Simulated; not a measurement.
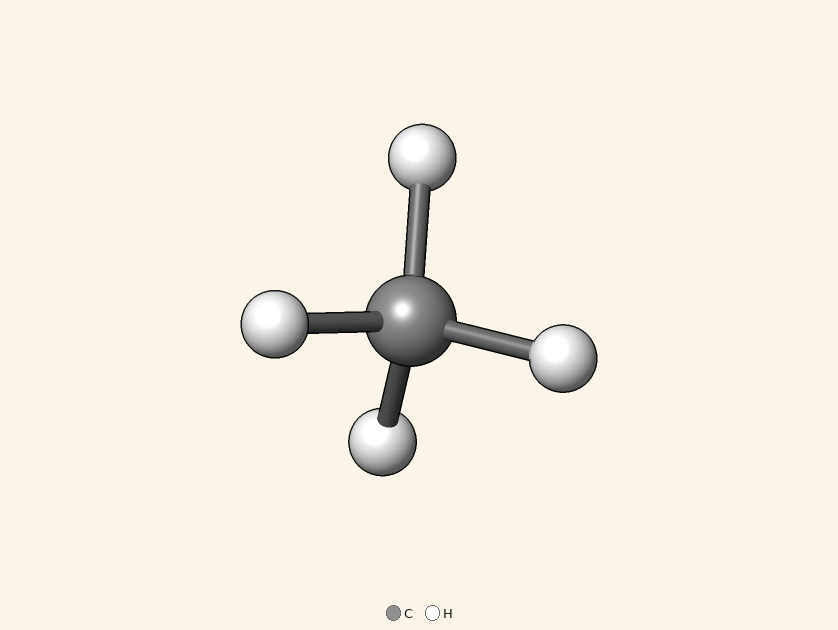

Harmonic vibrations computed with RKS PBE0-D4/def2-TZVP at a stationary point of the same level.

How many imaginary frequencies does it have?

A minimum: no imaginary frequency, and the lowest mode lies at 1326 cm⁻¹.

List the wavenumbers.

9 modes: 1326, 1326, 1326, 1551, 1551, 3047, 3168, 3168, 3168 cm⁻¹.

Cost: the PBE0-D4/def2-TZVP vibrational analysis behind this (5 atoms in its input) took 3.2 s of wall time on 4 threads of Arm Neoverse V2. The host was shared, and the program was a development build.
